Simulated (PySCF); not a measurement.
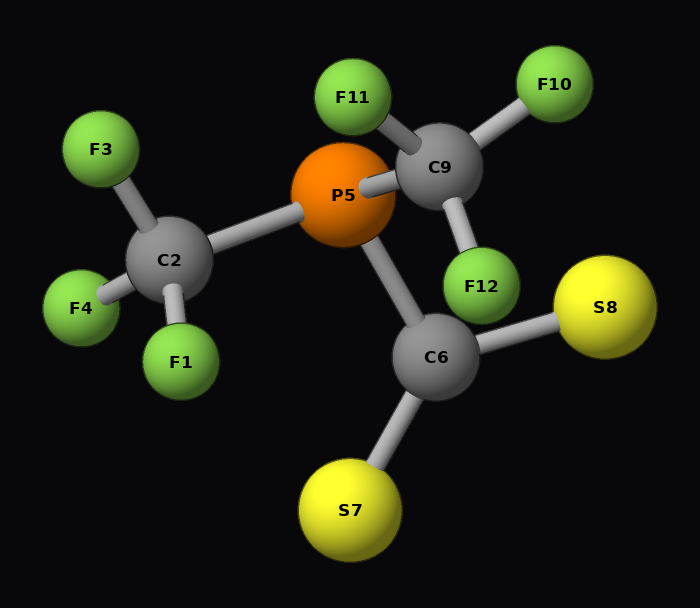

Charge −1, singlet. The computed structure is the end point of a PBE0-D3(BJ)/def2-SVP optimisation. No frequency run is at hand to confirm it as a minimum. Level of theory: GIAO ωB97X-D/pcSseg-1 NMR shielding, non-relativistic, IEF-PCM chloroform (PySCF 2.14.0). Principal shieldings σ11 ≤ σ22 ≤ σ33, span Ω = σ33 − σ11, skew κ = 3(σiso − σ22)/Ω.

Give the shielding tensors of the P atoms.

```csv
atom,σ11,σ22,σ33,σiso,Ω,κ
P5,218.3,269.2,402.7,296.7,184.4,0.45
```

Shieldings and span in ppm.

Time and hardware: the wB97X-D/pcSseg-1 NMR shielding run behind this (12 atoms in its input) took 52 s of wall time on one thread of Arm Neoverse V2, with a peak memory of 1.5 GiB. The host was shared, so the time is rough.
